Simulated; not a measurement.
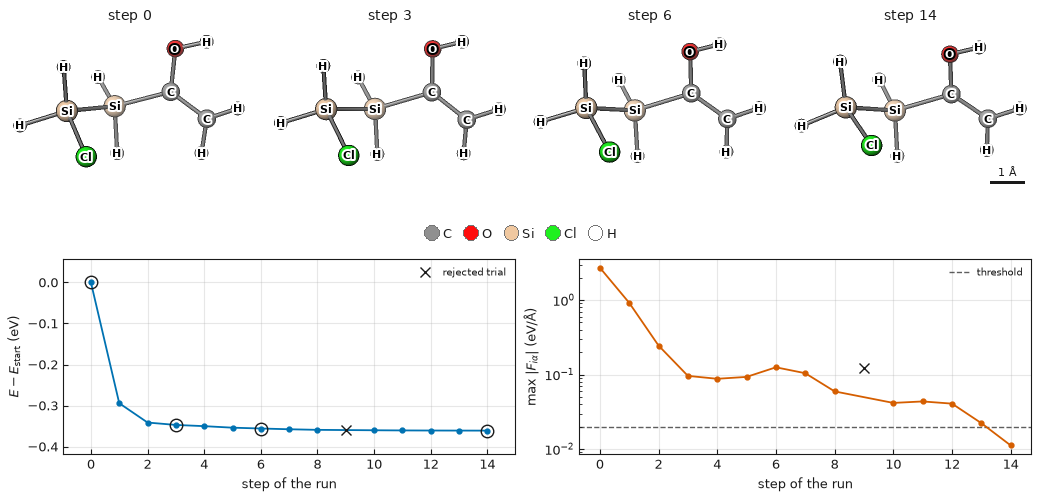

Frames of a relaxation of C$_{2}$H$_{7}$ClOSi$_{2}$, marked on the history of the run. Style: ball-and-stick. Shown at a tilt.

The run was meant to prepare an end point of a later path (hydrogen shift) calculation, from a guessed geometry; whether the relaxed structure still is that end point isn't judged here.

All numbers below come from an electronic-structure code, RKS B3LYP-D4/6-31G*.

The input:
```yaml
crystal:
  periodic: [false, false, false]
  atoms:
    - { symbol: C, position_ang: [0.3357, -2.1721, 0.257] }
    - { symbol: C, position_ang: [0.7629, -0.8974, 0.0209] }
    - { symbol: O, position_ang: [1.9338, -0.489, 0.5676] }
    - { symbol: Si, position_ang: [-0.0334, 0.3675, -1.0579] }
    - { symbol: Si, position_ang: [-1.0233, 2.0096, 0.2314] }
    - { symbol: Cl, position_ang: [-2.4408, 1.2776, 1.5291] }
    - { symbol: H, position_ang: [0.8367, -2.842, 0.8742] }
    - { symbol: H, position_ang: [-0.6109, -2.4525, -0.1958] }
    - { symbol: H, position_ang: [2.3532, -1.2152, 1.1256] }
    - { symbol: H, position_ang: [0.8571, 0.9286, -2.0159] }
    - { symbol: H, position_ang: [-1.1795, -0.3367, -1.8182] }
    - { symbol: H, position_ang: [0.0024, 2.7312, 1.1034] }
    - { symbol: H, position_ang: [-1.7736, 3.0556, -0.6067] }
basis:
  gaussian: { orbitals: "6-31G*" }
hamiltonian:
  xc: b3lyp
  dispersion: d4
relax:
  f_tol: 0.02
  max_steps: 50
```

Command:
```bash
dft run input.yaml --threads 2 --pin off --max-ram 3072MiB --backend cpu --events-out ev --progress --plain --runs-dir out
```

### Describe the path.

The atom that moves furthest after the best rigid fit is H9 (0.51 Å). Largest moves by element: H 0.51 Å, O 0.42 Å, Cl 0.41 Å, C 0.18 Å, Si 0.13 Å. Among the contacts that change: Si4–H10 1.423 → 1.490 Å, Si4–H11 1.545 → 1.486 Å, C1–H7 1.040 → 1.090 Å, Si5–H13 1.536 → 1.488 Å. Among the angles between lasting bonds that change: C1–C2–O3 118.8° → 124.4°, Si5–Si4–H11 106.3° → 111.2°, C2–C1–H8 116.2° → 120.9°. After 13 accepted moves (14 points after the start) the energy has fallen by 0.361 eV. Largest force component: 2.7 eV/Å at the start, 0.011 eV/Å at the end. The line search rejected the trial step at point 9 of the run, counted from 0. From step 0 to 3: H9 moves most (0.17 Å), energy −0.347 eV. From step 3 to 6: H9 moves most (0.21 Å), energy −0.009 eV. From step 6 to 14: Cl6 moves most (0.23 Å), energy −0.005 eV.

```tsv
step	E − E(0), eV	largest force component, eV/Å	note
0	0.0000	2.7236	
1	-0.2942	0.9188	
2	-0.3413	0.2451	
3	-0.3472	0.0960	
4	-0.3501	0.0877	
5	-0.3538	0.0930	
6	-0.3558	0.1251	
7	-0.3577	0.1042	
8	-0.3591	0.0594	
9	-0.3586	0.1232	rejected
10	-0.3601	0.0416	
11	-0.3605	0.0436	
12	-0.3608	0.0407	
13	-0.3609	0.0223	
14	-0.3610	0.0112
```

Timing: the B3LYP-D4/6-31G* relaxation behind this (13 atoms in its input) took 76 s of wall time on 2 threads of Arm Neoverse V1, with a peak memory of 0.3 GiB. The host was shared, so the time is rough. The program was a development build.
